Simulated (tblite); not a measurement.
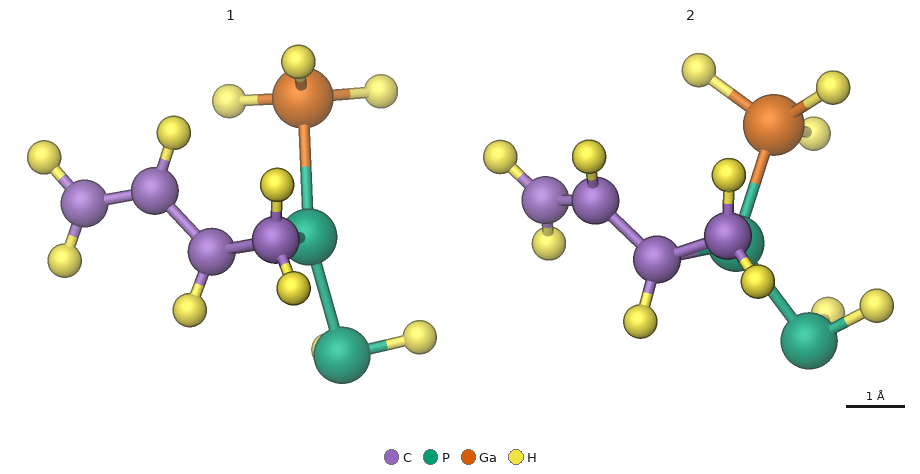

Two geometries of C$_{4}$H$_{11}$GaP$_{2}$, drawn at one scale. One is the start of a relaxation, the other its converged end. A ball-and-stick model, seen at a tilt.

Computed with GFN2-xTB geometry optimisation, gas phase in tblite 0.8.0. 

Q: Which one is relaxed?

A: Structure 1 is the relaxed one. After 180 geometry steps the energy has fallen by 19.1 kcal/mol. The largest move after the best rigid fit is that of an H atom, 1.46 Å. Largest moves by element: H 1.46 Å, P 0.60 Å, C 0.55 Å, Ga 0.52 Å. Among the contacts that change: Ga–P 2.289 → 2.555 Å, Ga–H 1.618 → 1.548 Å, H–P 1.460 → 1.396 Å, C–C 1.451 → 1.498 Å. Bond angles that change, for instance: P–P–Ga 118.0° → 149.1°, C–P–Ga 124.5° → 102.9°, C–P–P 116.5° → 100.2°. Among other motions, torsion angles change about C–C by about 55°.

Time and hardware: the GFN2-xTB geometry optimisation behind this (18 atoms in its input) took 1.4 s on one thread of Arm Neoverse V2, with a peak memory of 0.18 GiB. The host was shared, so the time is rough.
